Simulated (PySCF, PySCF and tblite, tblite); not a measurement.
# C3H6OSe: a scan of pseudorotation, part 3 of 3

PySCF and tblite. Atoms count from 0.

## (17) Couplings, coordinate held at 216.4: B3LYP/pcseg-1+pcJ-1

The job: settings as JSON, then the geometry in Å.

```
{"job": {"kind": "j", "xc": "B3LYP", "basis": {"default": "pcseg-1", "H": "pcJ-1"}, "nuclei": ["H"], "every": 4, "pop": false}, "charge": 0, "multiplicity": 1}
C     -0.342259    -0.850452    -0.421841
C     -1.189950     0.173492     0.359844
Se     0.081995     1.354360     1.292890
C      1.415111     0.521766     0.067990
O      1.011909    -0.785938    -0.044163
H     -0.666102    -1.873649    -0.227574
H     -0.433159    -0.642539    -1.498481
H     -1.816588     0.769713    -0.302879
H     -1.814998    -0.302901     1.114672
H      2.411118     0.557181     0.505360
H      1.380214     1.071623    -0.882802
```

Output:

```text
coarse grid: 42888 points
cycle   1  E = -2594.3726196559  dE = -3.543e-01  |g| = 4.881e-01  |ddm| = 3.124e+00
cycle   2  E = -2594.3061822480  dE =  6.644e-02  |g| = 7.811e-01  |ddm| = 1.133e+00
cycle   3  E = -2594.4185881151  dE = -1.124e-01  |g| = 7.316e-02  |ddm| = 7.399e-01
cycle   4  E = -2594.4197050799  dE = -1.117e-03  |g| = 2.823e-02  |ddm| = 1.260e-01
cycle   5  E = -2594.4199049847  dE = -1.999e-04  |g| = 1.044e-02  |ddm| = 4.599e-02
cycle   6  E = -2594.4199338585  dE = -2.887e-05  |g| = 2.344e-03  |ddm| = 1.218e-02
cycle   7  E = -2594.4199351933  dE = -1.335e-06  |g| = 4.268e-04  |ddm| = 3.071e-03
final grid: 90144 points
cycle   8  E = -2594.4199024906  dE = -3.374e-08  |g| = 4.958e-04  |ddm| = 1.794e-03
cycle   9  E = -2594.4199024573  dE =  3.335e-08  |g| = 6.273e-04  |ddm| = 1.020e-03
cycle  10  E = -2594.4199025496  dE = -9.238e-08  |g| = 6.772e-05  |ddm| = 5.634e-04
cycle  11  E = -2594.4199025507  dE = -1.110e-09  |g| = 1.400e-05  |ddm| = 8.765e-05
cycle  12  E = -2594.4199025508  dE = -3.547e-11  |g| = 2.754e-06  |ddm| = 1.605e-05
converged SCF energy = -2594.4199025508

Indirect spin-spin couplings (Hz)
  i      j    bonds     total        FC       PSO       DSO        SD
  5 H    6 H    2     -9.526    -9.371     1.756    -1.911         -
  5 H    7 H    3      3.288     3.537     1.232    -1.480         -
  5 H    8 H    3     11.661    10.970    -0.150     0.842         -
  5 H    9 H    4     -0.270     0.317     1.464    -2.051         -
  5 H   10 H    4     -1.077    -0.542     1.401    -1.936         -
  6 H    7 H    3     11.429    10.623    -0.285     1.092         -
  6 H    8 H    3      7.423     7.835     1.465    -1.877         -
  6 H    9 H    4     -1.318    -0.777     1.310    -1.852         -
  6 H   10 H    4      0.740    -0.070    -0.721     1.531         -
  7 H    8 H    2     -9.076    -9.586     2.050    -1.540         -
  7 H    9 H    4     -1.580    -0.444     1.149    -2.286         -
  7 H   10 H    4      0.276     0.072    -0.033     0.237         -
  8 H    9 H    4     -1.268    -0.124     1.070    -2.214         -
  8 H   10 H    4     -1.246    -0.322     1.173    -2.097         -
  9 H   10 H    2     -5.220    -5.632     1.934    -1.522         -
```

Run time: 9.3 s. Hardware: 1 thread of Intel Xeon 6975P-C, shared host; peak memory 0.81 GiB.

Key values: HOMO -5.84 eV, LUMO -0.19 eV; dipole 1.65 D.

## (18) Couplings, coordinate held at 287.6: B3LYP/pcseg-1+pcJ-1

The job: settings as JSON, then the geometry in Å.

```
{"job": {"kind": "j", "xc": "B3LYP", "basis": {"default": "pcseg-1", "H": "pcJ-1"}, "nuclei": ["H"], "every": 4, "pop": false}, "charge": 0, "multiplicity": 1}
C     -0.442030    -0.763645    -0.561615
C     -1.176087     0.123230     0.432193
Se    -0.067443     1.744026     0.445791
C      1.436716     0.491738     0.106635
O      0.937751    -0.751186    -0.276876
H     -0.759159    -1.806582    -0.490095
H     -0.621919    -0.402367    -1.585867
H     -2.187393     0.362945     0.111599
H     -1.184911    -0.307416     1.434406
H      2.031096     0.378374     1.019356
H      2.058130     0.938611    -0.682001
```

Output:

```text
coarse grid: 42888 points
cycle   1  E = -2594.3722947739  dE = -3.615e-01  |g| = 4.941e-01  |ddm| = 3.102e+00
cycle   2  E = -2594.3046435324  dE =  6.765e-02  |g| = 7.875e-01  |ddm| = 1.146e+00
cycle   3  E = -2594.4191042576  dE = -1.145e-01  |g| = 6.646e-02  |ddm| = 7.493e-01
cycle   4  E = -2594.4200314950  dE = -9.272e-04  |g| = 2.542e-02  |ddm| = 1.156e-01
cycle   5  E = -2594.4201901470  dE = -1.587e-04  |g| = 9.961e-03  |ddm| = 4.241e-02
cycle   6  E = -2594.4202165820  dE = -2.643e-05  |g| = 2.165e-03  |ddm| = 1.148e-02
cycle   7  E = -2594.4202177262  dE = -1.144e-06  |g| = 3.763e-04  |ddm| = 2.925e-03
final grid: 90144 points
cycle   8  E = -2594.4201990706  dE = -1.887e-08  |g| = 4.320e-04  |ddm| = 1.629e-03
cycle   9  E = -2594.4201990459  dE =  2.465e-08  |g| = 5.388e-04  |ddm| = 1.030e-03
cycle  10  E = -2594.4201991175  dE = -7.154e-08  |g| = 5.949e-05  |ddm| = 5.546e-04
cycle  11  E = -2594.4201991184  dE = -9.381e-10  |g| = 1.047e-05  |ddm| = 7.418e-05
converged SCF energy = -2594.4201991184

Indirect spin-spin couplings (Hz)
  i      j    bonds     total        FC       PSO       DSO        SD
  5 H    6 H    2     -9.920    -9.857     1.743    -1.806         -
  5 H    7 H    3      0.803     0.686     0.737    -0.620         -
  5 H    8 H    3      5.775     5.316     0.207     0.253         -
  5 H    9 H    4     -1.238    -0.797     1.211    -1.652         -
  5 H   10 H    4     -0.942    -0.367     1.436    -2.011         -
  6 H    7 H    3      4.374     3.716     0.109     0.549         -
  6 H    8 H    3     12.513    13.132     1.792    -2.411         -
  6 H    9 H    4     -0.685     0.022     1.483    -2.190         -
  6 H   10 H    4      0.824     0.613     0.135     0.075         -
  7 H    8 H    2    -10.023   -10.475     2.069    -1.617         -
  7 H    9 H    4     -1.590    -0.469     1.162    -2.282         -
  7 H   10 H    4     -1.817    -0.689     1.046    -2.175         -
  8 H    9 H    4      0.229     0.093     0.007     0.129         -
  8 H   10 H    4     -1.126    -0.126     1.180    -2.180         -
  9 H   10 H    2     -3.642    -4.132     1.890    -1.400         -
```

Wall time 8.6 s (1 thread of Intel Xeon 6975P-C, shared host); peak memory 0.81 GiB.

Key values: HOMO -5.95 eV, LUMO -0.20 eV; dipole 1.07 D.

## (19) The scan in numbers

The job: settings as JSON, then the geometry in Å.

```
{"job": {"smiles": "C1C[Se]CO1", "charge": 0, "mult": 1, "motion": "pseudorotation", "what": "5-membered ring", "atoms": [0, 1, 2, 3, 4], "ring": [0, 1, 2, 3, 4], "study": "scan", "drives": [{"terms": [["phase", [0, 1, 2, 3, 4], 1]], "values": [0, 18, 36, 54, 72, 90, 108, 126, 144, 162, 180, 198, 216, 234, 252, 270, 288, 306, 324, 342], "periodic": true}], "seed": 426, "jobs": [{"kind": "nmr", "xc": "BHandHLYP", "basis": "pcSseg-1", "every": 2}, {"kind": "j", "xc": "B3LYP", "basis": {"default": "pcseg-1", "H": "pcJ-1"}, "nuclei": ["H"], "every": 4}], "xc": "BHandHLYP", "basis": "pcSseg-1", "kind": "scan"}, "charge": 0, "multiplicity": 1}
C     -0.327985    -0.805517    -0.457214
C     -1.254368     0.155234     0.291688
Se    -0.031146     1.439615     1.153646
C      1.402454     0.571808     0.044785
O      0.751487    -0.072952    -0.978328
H      0.038792    -1.583030     0.228772
H     -0.835155    -1.274331    -1.301868
H     -1.895071     0.709975    -0.394175
H     -1.859734    -0.349457     1.041846
H      1.944558    -0.115660     0.709416
H      2.071593     1.326985    -0.364532
```

Output:

```text
coordinate    xTB      DFT (kcal/mol)
     0.20    2.898    3.233
    18.30    2.179        -
    36.40    1.204    2.100
    54.20    0.166        -
    71.80    0.001    0.000
    89.40    1.474        -
   107.50    3.322    1.768
   125.90    4.213        -
   144.10    4.174    2.946
   162.20    3.585        -
   180.20    2.898    3.236
   198.30    2.179        -
   216.40    1.204    2.110
   234.20    0.166        -
   251.80    0.000    0.029
   269.40    1.474        -
   287.60    3.323    1.763
   305.90    4.212        -
   324.10    4.174    2.944
   342.20    3.585        -
```

Shieldings (ppm) of atoms that vary much, hydrogens weighed ten times:

```
coordinate (°)  DFT energy (kcal/mol)   Se2     O4     H6     H5     H8
           0.2                   3.23  1507  261.7  27.88  27.86  28.72
          36.4                   2.10  1504  243.0  27.52  28.45  28.87
          71.8                   0.00  1567  256.9  27.45  28.67  29.18
         107.5                   1.77  1581  286.0  27.54  28.20  29.35
         144.1                   2.95  1549  287.2  27.56  28.00  29.22
         180.2                   3.24  1507  261.7  27.86  27.88  29.01
         216.4                   2.11  1504  242.9  28.44  27.51  28.89
         251.8                   0.03  1566  256.7  28.67  27.45  28.89
         287.6                   1.76  1581  286.0  28.19  27.53  28.89
         324.1                   2.94  1548  287.2  28.01  27.57  28.80
```

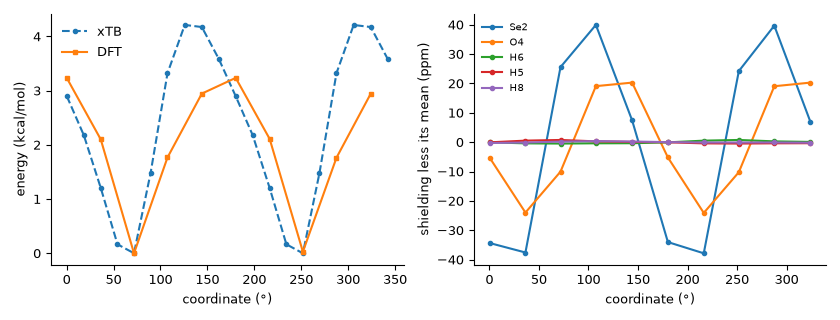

Energy and shieldings along the coordinate.

Couplings (Hz) that vary most among those listed at every point:

```
coordinate (°)  H5–H7  H6–H8  H6–H7  H5–H8  H7–H10  H8–H9
           0.2    1.3   11.0    9.4   11.0    -0.9    0.8
          71.8   12.2    0.6    6.8    5.5    -0.9   -1.1
         144.1   13.3    0.6    7.4    5.7     0.7   -1.4
         216.4    3.3    7.4   11.4   11.7     0.3   -1.3
         287.6    0.8   12.5    4.4    5.8    -1.8    0.2
```

## (20) Outcome

The summary covers parts 1 to 3.

| quantity | value |
| --- | --- |
| energy range along the scan | DFT 3.24, xTB 4.21 kcal/mol |
| range of σ(Se2) | 1504 to 1581 ppm |

**Reading.** The coupling H5–H7 swings from 0.8 to 13.3 Hz along the coordinate. The DFT energy changes by 3.24 kcal/mol over the points computed, against kT of 0.59 kcal/mol at 298 K.
